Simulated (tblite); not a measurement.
**Run report: C$_{3}$H$_{5}$F$_{3}$, geometry relaxation**

The run: geometry relaxation of C$_{3}$H$_{5}$F$_{3}$ (1,1,1-trifluoropropane), SMILES CCC(F)(F)F. Method and program: GFN2-xTB geometry optimisation, gas phase (tblite 0.8.0).

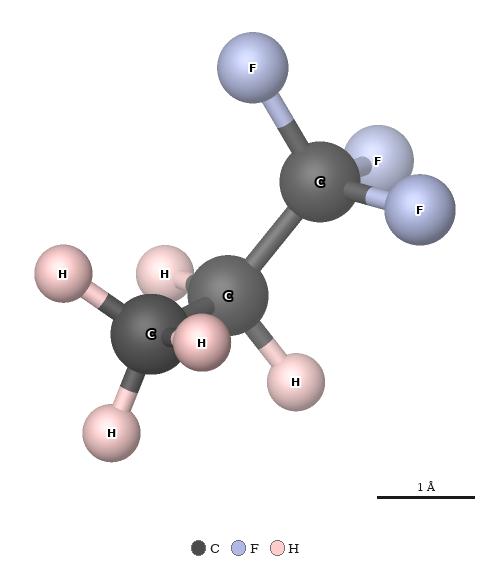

*The structure as given in the input (ball-and-stick view, seen at an oblique angle).*

Bond lengths as drawn: C–C 1.46 to 1.52 Å, C–F 1.37 to 1.41 Å and C–H 1.10 to 1.15 Å.

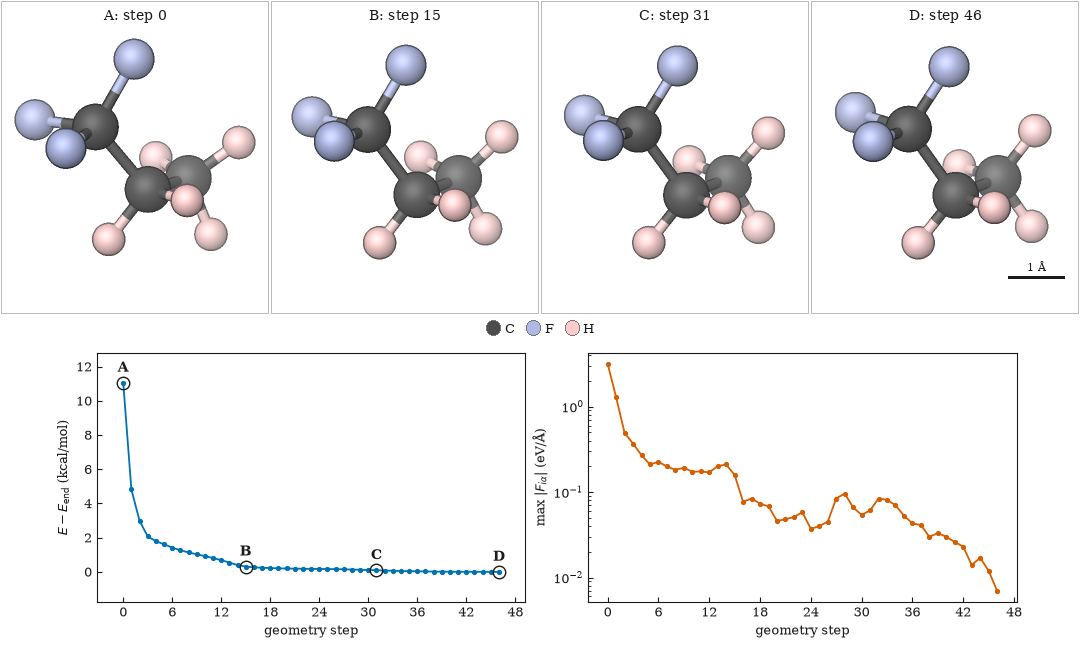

*Frames of the relaxation (ball-and-stick view, seen at a tilt) above the curves, on which the letters mark them (steps are counted from 0).*

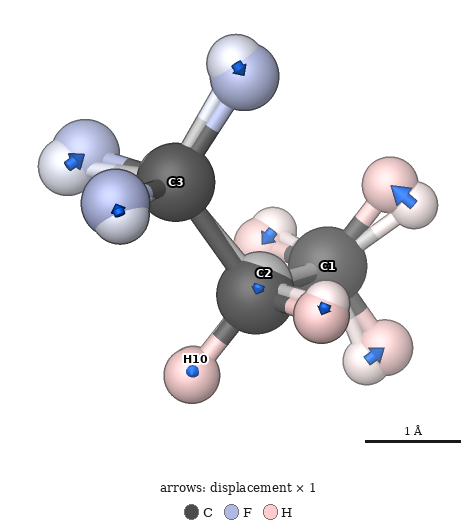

*Start (faint) and end (solid) with the displacements as blue arrows, at true length (ball-and-stick view, seen at a tilt). The two geometries are laid on each other by the best rigid fit.*

The largest move after the best rigid fit is that of H8, 0.33 Å. By element the largest moves are H 0.33 Å, F 0.24 Å, C 0.11 Å. Among the contacts that change: C3–F4 1.410 → 1.342 Å, C1–C2 1.458 → 1.525 Å, C2–H10 1.154 → 1.091 Å, C1–H9 1.121 → 1.086 Å. Among the angles that change: F4–C3–F6 113.2° → 106.5°, C2–C1–H7 117.1° → 110.5°, C1–C2–H10 105.0° → 111.1°. Over 46 geometry steps the energy falls by 11.1 kcal/mol. Largest force component: 3.2 eV/Å at the start, 0.007 eV/Å at the end. (Atoms are counted from 1 in the order of the input.)

These pictures come from the run below.

**The input**
```
{"job": {"kind": "relax", "xc": "GFN2-xTB", "basis": "xTB"}, "charge": 0, "multiplicity": 1}
C     -1.261500     0.215500     0.342300
C     -0.049400    -0.545900     0.066000
C      1.252800     0.239300     0.021600
F      1.237800     1.217800    -0.994000
F      2.239000    -0.667500    -0.295200
F      1.616900     0.734900     1.242700
H     -1.219200     0.945400     1.173700
H     -1.678500     0.741900    -0.543000
H     -2.054900    -0.526100     0.621600
H      0.077800    -1.245600     0.974800
H     -0.149900    -1.104400    -0.877600
```

The first line tells a small driver script what to run in tblite; the rest is the geometry in Å.

Launch command:
```bash
OMP_NUM_THREADS=1 python <driver script> task.json out
```

**What the program printed**
```
step      E/eV     max force
  0    -630.48786    3.339
  1    -630.75833    1.492
  2    -630.83788    0.644
  3    -630.87751    0.379
  4    -630.88960    0.281
  5    -630.89727    0.268
  6    -630.90577    0.290
  7    -630.91255    0.288
  8    -630.91799    0.235
  9    -630.92275    0.213
 10    -630.92742    0.221
 11    -630.93222    0.175
 12    -630.93753    0.202
 13    -630.94383    0.224
 14    -630.94995    0.227
 15    -630.95385    0.174
 16    -630.95578    0.107
 17    -630.95684    0.097
 18    -630.95773    0.076
 19    -630.95836    0.072
 20    -630.95872    0.047
 21    -630.95902    0.056
 22    -630.95936    0.060
 23    -630.95968    0.058
 24    -630.95991    0.047
 25    -630.96010    0.049
 26    -630.96037    0.048
 27    -630.96080    0.084
 28    -630.96139    0.098
 29    -630.96202    0.073
 30    -630.96260    0.064
 31    -630.96317    0.064
 32    -630.96382    0.087
 33    -630.96449    0.085
 34    -630.96509    0.079
 35    -630.96558    0.059
 36    -630.96597    0.046
 37    -630.96628    0.043
 38    -630.96652    0.037
 39    -630.96671    0.036
 40    -630.96687    0.036
 41    -630.96698    0.027
 42    -630.96706    0.026
 43    -630.96711    0.017
 44    -630.96715    0.019
 45    -630.96717    0.013
 46    -630.96718    0.008
```

**Trajectory as extended XYZ (Å, eV, eV/Å), 10 of the 47 frames kept, from step=0 to step=46**
```
11
Properties=species:S:1:pos:R:3:forces:R:3 step=0 energy=-630.48786
C    -1.2615    0.2155    0.3423   -3.1620   1.0470   0.2370
C    -0.0494   -0.5459    0.0660    1.4610  -1.3760   1.2130
C     1.2528    0.2393    0.0216    0.4280  -0.2960  -0.6790
F     1.2378    1.2178   -0.9940    0.3710  -1.2510   1.9610
F     2.2390   -0.6675   -0.2952   -0.3910   1.1050   0.0060
F     1.6169    0.7349    1.2427   -0.4060   0.1360  -1.5540
H    -1.2192    0.9454    1.1737    0.3260  -0.4430  -0.4570
H    -1.6785    0.7419   -0.5430    0.4970  -0.1340   0.4540
H    -2.0549   -0.5261    0.6216    0.4780   0.6450  -0.1440
H     0.0778   -1.2456    0.9748    0.1650   0.5370  -1.4700
H    -0.1499   -1.1044   -0.8776    0.2320   0.0280   0.4330
11
Properties=species:S:1:pos:R:3:forces:R:3 step=5 energy=-630.89727
C    -1.3221    0.2278    0.3469   -0.0930   0.0110   0.0280
C    -0.0514   -0.5633    0.0940    0.1580  -0.2080   0.0580
C     1.2462    0.2026    0.0118    0.1350   0.1720  -0.0550
F     1.2564    1.1781   -0.9044   -0.0870   0.0590  -0.0690
F     2.2588   -0.6273   -0.3148   -0.0420   0.0400   0.0110
F     1.5965    0.7709    1.1733   -0.0490   0.0690   0.0910
H    -1.2026    0.9365    1.1623    0.0430  -0.0060  -0.0140
H    -1.6581    0.7557   -0.5420    0.0930   0.0470   0.0340
H    -2.0783   -0.5037    0.6261   -0.1400   0.1980  -0.0150
H     0.0989   -1.2579    0.9202    0.0140  -0.2100  -0.0100
H    -0.1335   -1.1140   -0.8404   -0.0330  -0.1710  -0.0600
11
Properties=species:S:1:pos:R:3:forces:R:3 step=10 energy=-630.92742
C    -1.3137    0.2206    0.3506    0.1370   0.0030  -0.0120
C    -0.0425   -0.5994    0.1009   -0.1730   0.0540  -0.0450
C     1.2419    0.2142    0.0108   -0.1540  -0.1390   0.0750
F     1.2286    1.1875   -0.9070   -0.1580  -0.0110  -0.0380
F     2.2659   -0.5951   -0.3145    0.1030   0.0190   0.0030
F     1.5763    0.7976    1.1728   -0.0840  -0.0150  -0.0070
H    -1.1792    0.9318    1.1599    0.1200  -0.0070   0.0710
H    -1.6160    0.7726   -0.5349    0.1260   0.0140  -0.0660
H    -2.1295   -0.4439    0.6223    0.0490  -0.0550  -0.0230
H     0.1124   -1.3217    0.9066    0.0100   0.0780   0.0200
H    -0.1334   -1.1589   -0.8343    0.0240   0.0600   0.0220
11
Properties=species:S:1:pos:R:3:forces:R:3 step=15 energy=-630.95385
C    -1.2811    0.2268    0.3542   -0.0260   0.0140  -0.0270
C    -0.0530   -0.6383    0.1026    0.1580  -0.0630   0.0360
C     1.2040    0.2018    0.0139    0.1050   0.0580  -0.0470
F     1.1213    1.1678   -0.9155    0.0160  -0.0490   0.0590
F     2.2824   -0.5393   -0.3015   -0.0590  -0.0020  -0.0550
F     1.5083    0.8067    1.1723   -0.0870   0.0590  -0.0030
H    -1.1018    0.9148    1.1792   -0.0150  -0.0400  -0.0490
H    -1.5118    0.7956   -0.5431   -0.0210   0.0950   0.0600
H    -2.1420   -0.3905    0.6000    0.0760  -0.0180  -0.0210
H     0.1183   -1.3535    0.9073   -0.0790  -0.0300   0.0770
H    -0.1339   -1.1864   -0.8363   -0.0690  -0.0260  -0.0300
11
Properties=species:S:1:pos:R:3:forces:R:3 step=20 energy=-630.95872
C    -1.2708    0.2265    0.3498   -0.0240   0.0230   0.0150
C    -0.0464   -0.6483    0.1044   -0.0290   0.0140  -0.0090
C     1.2038    0.2004    0.0130    0.0040  -0.0010  -0.0120
F     1.1100    1.1637   -0.9148    0.0080   0.0070  -0.0290
F     2.2843   -0.5312   -0.3073    0.0280   0.0110   0.0180
F     1.4889    0.8166    1.1708    0.0170  -0.0070  -0.0070
H    -1.0925    0.9071    1.1781    0.0060  -0.0040   0.0460
H    -1.4999    0.8147   -0.5350    0.0070   0.0170   0.0000
H    -2.1305   -0.3904    0.5910   -0.0110  -0.0310  -0.0270
H     0.1061   -1.3595    0.9183   -0.0130   0.0120  -0.0100
H    -0.1422   -1.1941   -0.8353    0.0080  -0.0420   0.0150
11
Properties=species:S:1:pos:R:3:forces:R:3 step=26 energy=-630.96037
C    -1.2718    0.2295    0.3513    0.0370  -0.0240  -0.0120
C    -0.0465   -0.6471    0.1022   -0.0450   0.0060   0.0030
C     1.2058    0.2012    0.0074   -0.0330  -0.0300   0.0190
F     1.1118    1.1609   -0.9239    0.0090   0.0020  -0.0170
F     2.2913   -0.5263   -0.3043    0.0010  -0.0130  -0.0050
F     1.4867    0.8199    1.1654    0.0030   0.0160  -0.0140
H    -1.0937    0.8959    1.1929   -0.0270  -0.0370  -0.0010
H    -1.4952    0.8315   -0.5264    0.0120   0.0030   0.0210
H    -2.1303   -0.3971    0.5756   -0.0050   0.0250  -0.0170
H     0.0975   -1.3536    0.9212    0.0390   0.0150   0.0170
H    -0.1447   -1.2095   -0.8284    0.0080   0.0380   0.0060
11
Properties=species:S:1:pos:R:3:forces:R:3 step=31 energy=-630.96317
C    -1.2697    0.2272    0.3530   -0.0500   0.0180   0.0320
C    -0.0477   -0.6487    0.1042    0.0470  -0.0080   0.0330
C     1.2036    0.1994   -0.0029    0.0130   0.0440  -0.0190
F     1.1114    1.1440   -0.9511    0.0030  -0.0140  -0.0030
F     2.2963   -0.5260   -0.2982   -0.0610  -0.0200   0.0050
F     1.4776    0.8388    1.1455    0.0050   0.0180  -0.0090
H    -1.1107    0.8451    1.2329    0.0000   0.0440   0.0110
H    -1.4668    0.8734   -0.4986    0.0450   0.0070  -0.0020
H    -2.1458   -0.3896    0.5274    0.0030  -0.0540  -0.0310
H     0.1090   -1.3346    0.9381   -0.0030  -0.0510  -0.0090
H    -0.1465   -1.2237   -0.8172   -0.0020   0.0150  -0.0080
11
Properties=species:S:1:pos:R:3:forces:R:3 step=36 energy=-630.96597
C    -1.2740    0.2257    0.3622    0.0390   0.0000  -0.0060
C    -0.0458   -0.6451    0.1144   -0.0430   0.0140  -0.0100
C     1.2018    0.2046   -0.0099   -0.0070  -0.0320   0.0270
F     1.1171    1.1302   -0.9759   -0.0260  -0.0040  -0.0080
F     2.2838   -0.5396   -0.2938    0.0420   0.0020   0.0080
F     1.4796    0.8630    1.1261    0.0260   0.0240  -0.0100
H    -1.1350    0.8179    1.2642   -0.0400  -0.0170  -0.0010
H    -1.4356    0.9025   -0.4741    0.0000  -0.0190   0.0100
H    -2.1541   -0.4005    0.4812    0.0290   0.0250   0.0060
H     0.1203   -1.3328    0.9462   -0.0140  -0.0050  -0.0240
H    -0.1473   -1.2206   -0.8074   -0.0060   0.0120   0.0090
11
Properties=species:S:1:pos:R:3:forces:R:3 step=41 energy=-630.96698
C    -1.2707    0.2266    0.3666   -0.0110  -0.0040   0.0050
C    -0.0460   -0.6456    0.1193    0.0260  -0.0050   0.0060
C     1.2014    0.2035   -0.0127    0.0140   0.0080  -0.0080
F     1.1090    1.1149   -0.9930   -0.0010  -0.0200  -0.0060
F     2.2874   -0.5395   -0.2871    0.0050   0.0080   0.0050
F     1.4812    0.8832    1.1100   -0.0020  -0.0050   0.0010
H    -1.1547    0.7922    1.2876    0.0050   0.0110   0.0050
H    -1.4114    0.9235   -0.4557   -0.0070   0.0090  -0.0040
H    -2.1554   -0.3967    0.4505   -0.0190  -0.0110   0.0020
H     0.1211   -1.3348    0.9487   -0.0110  -0.0090   0.0040
H    -0.1512   -1.2221   -0.8013    0.0000   0.0170  -0.0090
11
Properties=species:S:1:pos:R:3:forces:R:3 step=46 energy=-630.96718
C    -1.2716    0.2264    0.3671   -0.0060   0.0030   0.0020
C    -0.0450   -0.6448    0.1200   -0.0010   0.0000  -0.0010
C     1.2035    0.2030   -0.0113    0.0000   0.0020   0.0000
F     1.1092    1.1125   -0.9931    0.0050  -0.0040  -0.0020
F     2.2899   -0.5391   -0.2862   -0.0030   0.0000   0.0060
F     1.4842    0.8827    1.1110   -0.0050   0.0040  -0.0020
H    -1.1555    0.7972    1.2854    0.0050  -0.0050  -0.0040
H    -1.4158    0.9203   -0.4578   -0.0030  -0.0030   0.0070
H    -2.1554   -0.3990    0.4549    0.0050   0.0050   0.0020
H     0.1182   -1.3380    0.9470   -0.0010  -0.0010  -0.0020
H    -0.1508   -1.2157   -0.8039    0.0020   0.0000  -0.0050
```

**Summary**

| quantity | value |
| --- | --- |
| outcome | converged |
| total energy | −630.9672 eV |
| hardware | 1 CPU thread, shared host |
| peak memory | 0.19 GiB |

The GFN2-xTB geometry optimisation behind this (11 atoms in its input) took 0.17 s on one thread of Arm Neoverse V1. The machine was shared with other jobs, which can slow a run.
